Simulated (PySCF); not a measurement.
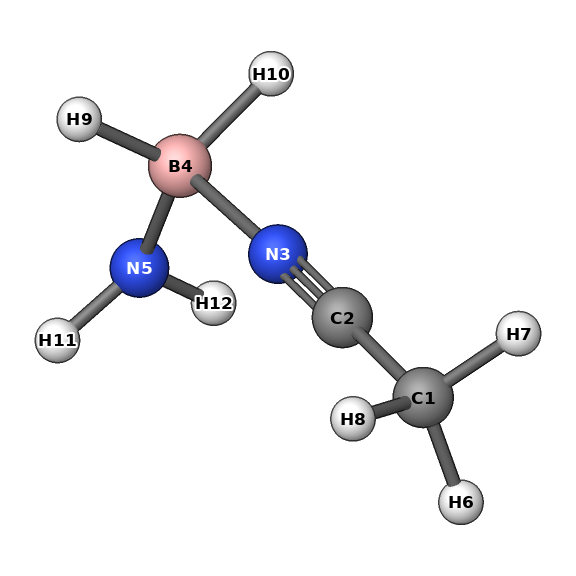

The questions are on isotropic NMR shieldings of the N atoms. The geometry was computed by an optimisation with PBE0-D3(BJ)/def2-SVP. No frequency run is at hand to confirm it as a minimum. Method: GIAO WP04/pcSseg-2 NMR shielding, non-relativistic, gas phase (PySCF 2.14.0).

Give the isotropic NMR shieldings of the N atoms atom by atom.

```json
{"atom": "N3", "σ (ppm)": "−8.1"}
{"atom": "N5", "σ (ppm)": "220.7"}
```

The WP04/pcSseg-2 NMR shielding run behind this (12 atoms in its input) needed 31 s on one thread of Arm Neoverse V1, with a peak memory of 1 GiB. The host was shared with other jobs, which can slow a run.
